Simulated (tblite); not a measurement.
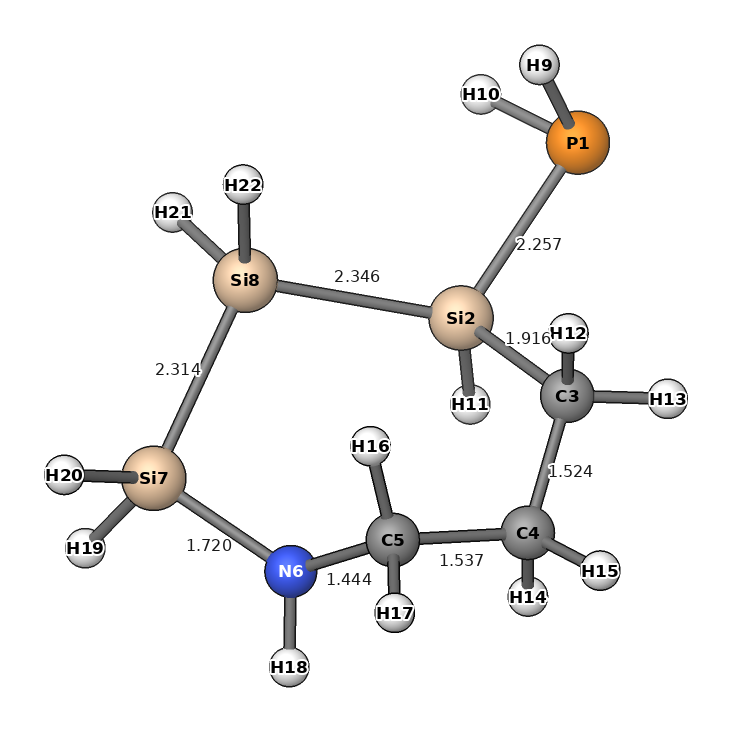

The numbers beside the sticks are distances in Å. Sticks don't show bond order. The geometry was computed by an optimisation with GFN2-xTB. A GFN2-xTB frequency run at this geometry shows a minimum.

Q: Which of the marked bonds are single, double, triple or aromatic?

A: P1–Si2 single; Si2–C3 single; Si2–Si8 single; C3–C4 single; C4–C5 single; C5–N6 single; N6–Si7 single; Si7–Si8 single.

Q: Give the structure as SMILES.

A: P[Si@H]1CCCN[SiH2][SiH2]1

Timing: the GFN2-xTB harmonic vibrations run behind this (22 atoms in its input) took 2.7 s (wall time) on one thread of Arm Neoverse N1, with a peak memory of 0.18 GiB. The host was shared with other jobs, which can slow a run.
